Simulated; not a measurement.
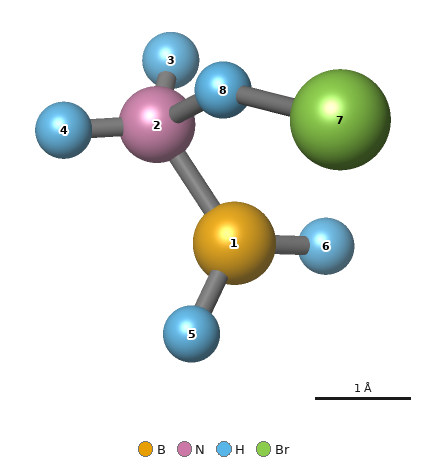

*The structure as given in the input (ball-and-stick view, seen at a tilt; atoms are numbered from 1 in the order of the input).*

Bond lengths as drawn: Br–H 1.71 Å, B–H 1.20 Å, B–N 1.49 Å and H–N 1.02 to 1.30 Å.

# Run report: BNH5Br, molecular dynamics (part 1 of 3)

BNH5Br, computed with RKS B3LYP-D4/def2-SVP.

It belongs to a series of runs on one base structure; here: dynamics from the highest image of the converged band. Figures and captions count atoms from 1; the log counts them from 0 in places.

Input
```yaml
crystal:
  periodic: [false, false, false]
  atoms:
    - { symbol: B, position_ang: [0.002556, -0.030636, 0.259956] }
    - { symbol: "N", position_ang: [-0.009198, 0.056357, 1.750237] }
    - { symbol: H, position_ang: [-0.811183, -0.321727, 2.252918] }
    - { symbol: H, position_ang: [0.86323, -0.101311, 2.253205] }
    - { symbol: H, position_ang: [1.067832, -0.018964, -0.285818] }
    - { symbol: H, position_ang: [-1.030611, -0.290064, -0.286043] }
    - { symbol: Br, position_ang: [-0.35041, 2.701301, 0.575714] }
    - { symbol: H, position_ang: [-0.175415, 1.338544, 1.596232] }
basis:
  gaussian: { orbitals: def2-SVP }
hamiltonian:
  xc: b3lyp
  dispersion: d4
md:
  timestep: 0.5
  n_steps: 200
  ensemble: nve
  temperature: 300.0
  initial_velocities: maxwell_boltzmann
  seed: 3600
```

Launched with:
```bash
dft run input.yaml --threads 2 --pin off --max-ram 3072MiB --backend cpu --events-out ev --progress --plain --runs-dir out
```

Output
```
Engine: dft, aarch64-unknown-linux-gnu
Functional definition: B3LYP
  parameter a0 = 0.2
  parameter ax = 0.72
  parameter ac = 0.81
  exchange = (1 - a0 - ax)*slater_x + ax*b88_x + a0*exact_x
  correlation = (1 - ac)*vwn_rpa_c + ac*lyp_c
925 factors; integrals over basis functions are off by at most 3.9e-4 eV
mean field evaluation 1: about -72281.4682 eV, gradient 4.3e1 eV
mean field evaluation 2: about -72277.9842 eV, gradient 5.8e1 eV
mean field evaluation 4: about -72285.2586 eV, gradient 2.5e0 eV
mean field evaluation 8: about -72285.2902 eV, gradient 8.0e-2 eV
mean field evaluation 16: about -72285.2902 eV, gradient 3.2e-5 eV
mean field -72285.29022740 eV, -2656.4354191275 hartree, gradient 3.2e-5 eV, S^2 0.000000; 0 other end points of the search recorded, 0 dependent functions left out
the calculation of the forces begins
reference -72285.29045679 eV, -2656.4354275575 hartree; 26, 26 occupied and 59, 59 virtual orbitals, 925 factors
md step     0: t =     0.00 fs  T =   300.0 K  F+E_penalty+E_count = -72285.48807467 eV  E_kin = 0.232668 eV  conserved = -72285.25540667 eV  (25 SCF iters)
these checks for a lower state are left out or cut short: starts, cluster_reference, orbital_swaps, neighbouring_geometries, increment
925 factors; integrals over basis functions are off by at most 3.9e-4 eV
mean field -72285.28474583 eV, -2656.4352176835 hartree, gradient 2.0e-5 eV, S^2 0.000000; 0 other end points of the search recorded, 0 dependent functions left out
the calculation of the forces begins
reference -72285.28497518 eV, -2656.4352261121 hartree; 26, 26 occupied and 59, 59 virtual orbitals, 925 factors
md step     1: t =     0.50 fs  T =   293.0 K  F+E_penalty+E_count = -72285.48252784 eV  E_kin = 0.227223 eV  conserved = -72285.25530466 eV  (30 SCF iters, 3 dispersion substeps)
[... from here on the SCF iterations and repeated set-up lines of each step are left out, up to the last step ...]
md step     2: t =     1.00 fs  T =   273.1 K  F+E_penalty+E_count = -72285.46688539 eV  E_kin = 0.211803 eV  conserved = -72285.25508190 eV  (30 SCF iters, 3 dispersion substeps)
md step     3: t =     1.50 fs  T =   244.7 K  F+E_penalty+E_count = -72285.44457085 eV  E_kin = 0.189762 eV  conserved = -72285.25480837 eV  (30 SCF iters, 3 dispersion substeps)
md step     4: t =     2.00 fs  T =   213.1 K  F+E_penalty+E_count = -72285.41985334 eV  E_kin = 0.165301 eV  conserved = -72285.25455226 eV  (30 SCF iters, 3 dispersion substeps)
md step     5: t =     2.50 fs  T =   183.6 K  F+E_penalty+E_count = -72285.39678242 eV  E_kin = 0.142421 eV  conserved = -72285.25436133 eV  (30 SCF iters, 3 dispersion substeps)
md step     6: t =     3.00 fs  T =   160.1 K  F+E_penalty+E_count = -72285.37841926 eV  E_kin = 0.124163 eV  conserved = -72285.25425617 eV  (30 SCF iters, 3 dispersion substeps)
md step     7: t =     3.50 fs  T =   144.7 K  F+E_penalty+E_count = -72285.36649085 eV  E_kin = 0.112258 eV  conserved = -72285.25423289 eV  (30 SCF iters, 3 dispersion substeps)
md step     8: t =     4.00 fs  T =   138.2 K  F+E_penalty+E_count = -72285.36142920 eV  E_kin = 0.107155 eV  conserved = -72285.25427458 eV  (30 SCF iters, 3 dispersion substeps)
md step     9: t =     4.50 fs  T =   139.6 K  F+E_penalty+E_count = -72285.36262624 eV  E_kin = 0.108263 eV  conserved = -72285.25436354 eV  (30 SCF iters, 3 dispersion substeps)
md step    10: t =     5.00 fs  T =   147.3 K  F+E_penalty+E_count = -72285.36871608 eV  E_kin = 0.114228 eV  conserved = -72285.25448847 eV  (28 SCF iters, 3 dispersion substeps)
md step    11: t =     5.50 fs  T =   158.8 K  F+E_penalty+E_count = -72285.37777587 eV  E_kin = 0.123134 eV  conserved = -72285.25464219 eV  (29 SCF iters, 3 dispersion substeps)
md step    12: t =     6.00 fs  T =   171.0 K  F+E_penalty+E_count = -72285.38746811 eV  E_kin = 0.132653 eV  conserved = -72285.25481513 eV  (29 SCF iters, 3 dispersion substeps)
md step    13: t =     6.50 fs  T =   180.8 K  F+E_penalty+E_count = -72285.39523769 eV  E_kin = 0.140256 eV  conserved = -72285.25498211 eV  (29 SCF iters, 3 dispersion substeps)
md step    14: t =     7.00 fs  T =   185.2 K  F+E_penalty+E_count = -72285.39871912 eV  E_kin = 0.143618 eV  conserved = -72285.25510062 eV  (29 SCF iters, 3 dispersion substeps)
md step    15: t =     7.50 fs  T =   182.2 K  F+E_penalty+E_count = -72285.39640118 eV  E_kin = 0.141285 eV  conserved = -72285.25511612 eV  (29 SCF iters, 3 dispersion substeps)
md step    16: t =     8.00 fs  T =   172.1 K  F+E_penalty+E_count = -72285.38842756 eV  E_kin = 0.133440 eV  conserved = -72285.25498761 eV  (29 SCF iters, 3 dispersion substeps)
md step    17: t =     8.50 fs  T =   157.9 K  F+E_penalty+E_count = -72285.37716270 eV  E_kin = 0.122443 eV  conserved = -72285.25471942 eV  (26 SCF iters, 3 dispersion substeps)
md step    18: t =     9.00 fs  T =   145.3 K  F+E_penalty+E_count = -72285.36704696 eV  E_kin = 0.112664 eV  conserved = -72285.25438287 eV  (29 SCF iters, 3 dispersion substeps)
md step    19: t =     9.50 fs  T =   141.0 K  F+E_penalty+E_count = -72285.36344888 eV  E_kin = 0.109346 eV  conserved = -72285.25410270 eV  (30 SCF iters, 3 dispersion substeps)
md step    20: t =    10.00 fs  T =   150.5 K  F+E_penalty+E_count = -72285.37075441 eV  E_kin = 0.116752 eV  conserved = -72285.25400232 eV  (30 SCF iters, 3 dispersion substeps)
md step    21: t =    10.50 fs  T =   175.8 K  F+E_penalty+E_count = -72285.39051395 eV  E_kin = 0.136376 eV  conserved = -72285.25413775 eV  (28 SCF iters, 3 dispersion substeps)
md step    22: t =    11.00 fs  T =   214.2 K  F+E_penalty+E_count = -72285.42060431 eV  E_kin = 0.166136 eV  conserved = -72285.25446874 eV  (30 SCF iters, 3 dispersion substeps)
md step    23: t =    11.50 fs  T =   259.1 K  F+E_penalty+E_count = -72285.45583422 eV  E_kin = 0.200950 eV  conserved = -72285.25488446 eV  (30 SCF iters, 3 dispersion substeps)
md step    24: t =    12.00 fs  T =   302.2 K  F+E_penalty+E_count = -72285.48962837 eV  E_kin = 0.234369 eV  conserved = -72285.25525947 eV  (30 SCF iters, 3 dispersion substeps)
md step    25: t =    12.50 fs  T =   335.8 K  F+E_penalty+E_count = -72285.51596944 eV  E_kin = 0.260469 eV  conserved = -72285.25550092 eV  (30 SCF iters, 3 dispersion substeps)
md step    26: t =    13.00 fs  T =   355.0 K  F+E_penalty+E_count = -72285.53087807 eV  E_kin = 0.275311 eV  conserved = -72285.25556733 eV  (30 SCF iters, 3 dispersion substeps)
md step    27: t =    13.50 fs  T =   358.0 K  F+E_penalty+E_count = -72285.53310957 eV  E_kin = 0.277644 eV  conserved = -72285.25546589 eV  (30 SCF iters, 3 dispersion substeps)
md step    28: t =    14.00 fs  T =   346.7 K  F+E_penalty+E_count = -72285.52409315 eV  E_kin = 0.268856 eV  conserved = -72285.25523686 eV  (30 SCF iters, 3 dispersion substeps)
md step    29: t =    14.50 fs  T =   325.4 K  F+E_penalty+E_count = -72285.50732611 eV  E_kin = 0.252388 eV  conserved = -72285.25493815 eV  (30 SCF iters, 3 dispersion substeps)
md step    30: t =    15.00 fs  T =   300.2 K  F+E_penalty+E_count = -72285.48746954 eV  E_kin = 0.232839 eV  conserved = -72285.25463057 eV  (30 SCF iters, 3 dispersion substeps)
md step    31: t =    15.50 fs  T =   277.2 K  F+E_penalty+E_count = -72285.46937378 eV  E_kin = 0.215005 eV  conserved = -72285.25436857 eV  (30 SCF iters, 3 dispersion substeps)
md step    32: t =    16.00 fs  T =   261.8 K  F+E_penalty+E_count = -72285.45720303 eV  E_kin = 0.203011 eV  conserved = -72285.25419212 eV  (30 SCF iters, 3 dispersion substeps)
md step    33: t =    16.50 fs  T =   257.4 K  F+E_penalty+E_count = -72285.45377934 eV  E_kin = 0.199655 eV  conserved = -72285.25412466 eV  (30 SCF iters, 3 dispersion substeps)
md step    34: t =    17.00 fs  T =   265.6 K  F+E_penalty+E_count = -72285.46019660 eV  E_kin = 0.206023 eV  conserved = -72285.25417311 eV  (30 SCF iters, 3 dispersion substeps)
md step    35: t =    17.50 fs  T =   285.4 K  F+E_penalty+E_count = -72285.47570791 eV  E_kin = 0.221378 eV  conserved = -72285.25432948 eV  (26 SCF iters, 3 dispersion substeps)
md step    36: t =    18.00 fs  T =   313.7 K  F+E_penalty+E_count = -72285.49785924 eV  E_kin = 0.243286 eV  conserved = -72285.25457369 eV  (29 SCF iters, 3 dispersion substeps)
md step    37: t =    18.50 fs  T =   345.5 K  F+E_penalty+E_count = -72285.52283429 eV  E_kin = 0.267961 eV  conserved = -72285.25487371 eV  (29 SCF iters, 3 dispersion substeps)
md step    38: t =    19.00 fs  T =   375.0 K  F+E_penalty+E_count = -72285.54599884 eV  E_kin = 0.290814 eV  conserved = -72285.25518484 eV  (29 SCF iters, 3 dispersion substeps)
md step    39: t =    19.50 fs  T =   396.1 K  F+E_penalty+E_count = -72285.56265299 eV  E_kin = 0.307207 eV  conserved = -72285.25544581 eV  (29 SCF iters, 3 dispersion substeps)
md step    40: t =    20.00 fs  T =   404.1 K  F+E_penalty+E_count = -72285.56901232 eV  E_kin = 0.313429 eV  conserved = -72285.25558306 eV  (29 SCF iters, 3 dispersion substeps)
md step    41: t =    20.50 fs  T =   396.9 K  F+E_penalty+E_count = -72285.56335241 eV  E_kin = 0.307828 eV  conserved = -72285.25552413 eV  (29 SCF iters, 3 dispersion substeps)
md step    42: t =    21.00 fs  T =   376.3 K  F+E_penalty+E_count = -72285.54707405 eV  E_kin = 0.291842 eV  conserved = -72285.25523171 eV  (29 SCF iters, 3 dispersion substeps)
md step    43: t =    21.50 fs  T =   348.7 K  F+E_penalty+E_count = -72285.52516959 eV  E_kin = 0.270421 eV  conserved = -72285.25474861 eV  (29 SCF iters, 3 dispersion substeps)
md step    44: t =    22.00 fs  T =   323.9 K  F+E_penalty+E_count = -72285.50544211 eV  E_kin = 0.251220 eV  conserved = -72285.25422240 eV  (29 SCF iters, 3 dispersion substeps)
md step    45: t =    22.50 fs  T =   312.4 K  F+E_penalty+E_count = -72285.49617869 eV  E_kin = 0.242314 eV  conserved = -72285.25386503 eV  (29 SCF iters, 3 dispersion substeps)
md step    46: t =    23.00 fs  T =   321.2 K  F+E_penalty+E_count = -72285.50293254 eV  E_kin = 0.249088 eV  conserved = -72285.25384410 eV  (30 SCF iters, 3 dispersion substeps)
md step    47: t =    23.50 fs  T =   350.5 K  F+E_penalty+E_count = -72285.52603445 eV  E_kin = 0.271862 eV  conserved = -72285.25417248 eV  (30 SCF iters, 3 dispersion substeps)
md step    48: t =    24.00 fs  T =   394.2 K  F+E_penalty+E_count = -72285.56041419 eV  E_kin = 0.305720 eV  conserved = -72285.25469420 eV  (29 SCF iters, 3 dispersion substeps)
md step    49: t =    24.50 fs  T =   441.9 K  F+E_penalty+E_count = -72285.59792657 eV  E_kin = 0.342743 eV  conserved = -72285.25518371 eV  (29 SCF iters, 3 dispersion substeps)
md step    50: t =    25.00 fs  T =   483.9 K  F+E_penalty+E_count = -72285.63075410 eV  E_kin = 0.375281 eV  conserved = -72285.25547332 eV  (29 SCF iters, 3 dispersion substeps)
md step    51: t =    25.50 fs  T =   513.8 K  F+E_penalty+E_count = -72285.65402146 eV  E_kin = 0.398507 eV  conserved = -72285.25551404 eV  (29 SCF iters, 3 dispersion substeps)
md step    52: t =    26.00 fs  T =   530.3 K  F+E_penalty+E_count = -72285.66666781 eV  E_kin = 0.411314 eV  conserved = -72285.25535384 eV  (29 SCF iters, 3 dispersion substeps)
md step    53: t =    26.50 fs  T =   536.1 K  F+E_penalty+E_count = -72285.67082573 eV  E_kin = 0.415746 eV  conserved = -72285.25507984 eV  (26 SCF iters, 3 dispersion substeps)
md step    54: t =    27.00 fs  T =   536.1 K  F+E_penalty+E_count = -72285.67053395 eV  E_kin = 0.415762 eV  conserved = -72285.25477231 eV  (29 SCF iters, 3 dispersion substeps)
md step    55: t =    27.50 fs  T =   536.4 K  F+E_penalty+E_count = -72285.67048474 eV  E_kin = 0.415997 eV  conserved = -72285.25448802 eV  (30 SCF iters, 3 dispersion substeps)
md step    56: t =    28.00 fs  T =   542.6 K  F+E_penalty+E_count = -72285.67509457 eV  E_kin = 0.420830 eV  conserved = -72285.25426414 eV  (30 SCF iters, 3 dispersion substeps)
md step    57: t =    28.50 fs  T =   559.3 K  F+E_penalty+E_count = -72285.68786529 eV  E_kin = 0.433736 eV  conserved = -72285.25412974 eV  (30 SCF iters, 3 dispersion substeps)
md step    58: t =    29.00 fs  T =   589.0 K  F+E_penalty+E_count = -72285.71089001 eV  E_kin = 0.456779 eV  conserved = -72285.25411134 eV  (30 SCF iters, 3 dispersion substeps)
md step    59: t =    29.50 fs  T =   632.1 K  F+E_penalty+E_count = -72285.74442791 eV  E_kin = 0.490198 eV  conserved = -72285.25422947 eV  (30 SCF iters, 3 dispersion substeps)
md step    60: t =    30.00 fs  T =   686.1 K  F+E_penalty+E_count = -72285.78661464 eV  E_kin = 0.532132 eV  conserved = -72285.25448253 eV  (29 SCF iters, 3 dispersion substeps)
md step    61: t =    30.50 fs  T =   746.2 K  F+E_penalty+E_count = -72285.83352890 eV  E_kin = 0.578697 eV  conserved = -72285.25483159 eV  (29 SCF iters, 3 dispersion substeps)
md step    62: t =    31.00 fs  T =   805.4 K  F+E_penalty+E_count = -72285.87985972 eV  E_kin = 0.624670 eV  conserved = -72285.25519005 eV  (28 SCF iters, 3 dispersion substeps)
md step    63: t =    31.50 fs  T =   857.2 K  F+E_penalty+E_count = -72285.92027954 eV  E_kin = 0.664838 eV  conserved = -72285.25544115 eV  (29 SCF iters, 3 dispersion substeps)
md step    64: t =    32.00 fs  T =   897.1 K  F+E_penalty+E_count = -72285.95122461 eV  E_kin = 0.695737 eV  conserved = -72285.25548789 eV  (29 SCF iters, 3 dispersion substeps)
md step    65: t =    32.50 fs  T =   924.5 K  F+E_penalty+E_count = -72285.97230248 eV  E_kin = 0.716983 eV  conserved = -72285.25531964 eV  (29 SCF iters, 3 dispersion substeps)
md step    66: t =    33.00 fs  T =   943.0 K  F+E_penalty+E_count = -72285.98637945 eV  E_kin = 0.731343 eV  conserved = -72285.25503597 eV  (29 SCF iters, 3 dispersion substeps)
md step    67: t =    33.50 fs  T =   958.4 K  F+E_penalty+E_count = -72285.99804554 eV  E_kin = 0.743259 eV  conserved = -72285.25478623 eV  (30 SCF iters, 3 dispersion substeps)
md step    68: t =    34.00 fs  T =   975.7 K  F+E_penalty+E_count = -72286.01136870 eV  E_kin = 0.756706 eV  conserved = -72285.25466253 eV  (30 SCF iters, 3 dispersion substeps)
md step    69: t =    34.50 fs  T =   997.8 K  F+E_penalty+E_count = -72286.02847076 eV  E_kin = 0.773817 eV  conserved = -72285.25465412 eV  (29 SCF iters, 3 dispersion substeps)
md step    70: t =    35.00 fs  T =  1024.9 K  F+E_penalty+E_count = -72286.04960438 eV  E_kin = 0.794904 eV  conserved = -72285.25470017 eV  (30 SCF iters, 3 dispersion substeps)
md step    71: t =    35.50 fs  T =  1056.3 K  F+E_penalty+E_count = -72286.07402372 eV  E_kin = 0.819262 eV  conserved = -72285.25476194 eV  (26 SCF iters, 3 dispersion substeps)
md step    72: t =    36.00 fs  T =  1090.6 K  F+E_penalty+E_count = -72286.10062574 eV  E_kin = 0.845793 eV  conserved = -72285.25483282 eV  (29 SCF iters, 3 dispersion substeps)
md step    73: t =    36.50 fs  T =  1126.0 K  F+E_penalty+E_count = -72286.12814828 eV  E_kin = 0.873243 eV  conserved = -72285.25490547 eV  (29 SCF iters, 3 dispersion substeps)
md step    74: t =    37.00 fs  T =  1160.9 K  F+E_penalty+E_count = -72286.15533266 eV  E_kin = 0.900376 eV  conserved = -72285.25495662 eV  (29 SCF iters, 3 dispersion substeps)
md step    75: t =    37.50 fs  T =  1194.4 K  F+E_penalty+E_count = -72286.18126994 eV  E_kin = 0.926306 eV  conserved = -72285.25496403 eV  (28 SCF iters, 3 dispersion substeps)
md step    76: t =    38.00 fs  T =  1225.9 K  F+E_penalty+E_count = -72286.20570957 eV  E_kin = 0.950779 eV  conserved = -72285.25493056 eV  (29 SCF iters, 3 dispersion substeps)
md step    77: t =    38.50 fs  T =  1256.0 K  F+E_penalty+E_count = -72286.22900934 eV  E_kin = 0.974124 eV  conserved = -72285.25488548 eV  (29 SCF iters, 3 dispersion substeps)
md step    78: t =    39.00 fs  T =  1285.3 K  F+E_penalty+E_count = -72286.25168434 eV  E_kin = 0.996812 eV  conserved = -72285.25487201 eV  (29 SCF iters, 3 dispersion substeps)
md step    79: t =    39.50 fs  T =  1313.7 K  F+E_penalty+E_count = -72286.27378080 eV  E_kin = 1.018860 eV  conserved = -72285.25492100 eV  (29 SCF iters, 3 dispersion substeps)
md step    80: t =    40.00 fs  T =  1340.2 K  F+E_penalty+E_count = -72286.29444401 eV  E_kin = 1.039413 eV  conserved = -72285.25503052 eV  (28 SCF iters, 3 dispersion substeps)
md step    81: t =    40.50 fs  T =  1362.7 K  F+E_penalty+E_count = -72286.31199392 eV  E_kin = 1.056838 eV  conserved = -72285.25515598 eV  (29 SCF iters, 3 dispersion substeps)
md step    82: t =    41.00 fs  T =  1378.9 K  F+E_penalty+E_count = -72286.32465621 eV  E_kin = 1.069441 eV  conserved = -72285.25521527 eV  (28 SCF iters, 3 dispersion substeps)
md step    83: t =    41.50 fs  T =  1388.3 K  F+E_penalty+E_count = -72286.33181515 eV  E_kin = 1.076690 eV  conserved = -72285.25512477 eV  (28 SCF iters, 3 dispersion substeps)
md step    84: t =    42.00 fs  T =  1393.0 K  F+E_penalty+E_count = -72286.33521829 eV  E_kin = 1.080356 eV  conserved = -72285.25486259 eV  (28 SCF iters, 3 dispersion substeps)
md step    85: t =    42.50 fs  T =  1398.6 K  F+E_penalty+E_count = -72286.33918627 eV  E_kin = 1.084661 eV  conserved = -72285.25452478 eV  (29 SCF iters, 3 dispersion substeps)
md step    86: t =    43.00 fs  T =  1411.5 K  F+E_penalty+E_count = -72286.34904432 eV  E_kin = 1.094733 eV  conserved = -72285.25431171 eV  (29 SCF iters, 3 dispersion substeps)
```

Time and hardware: the B3LYP-D4/def2-SVP dynamics run behind this (8 atoms in its input) took 5.2 min of wall time on 2 threads of Arm Neoverse V2, with a peak memory of 0.16 GiB. The host was shared, and the program was a development build.
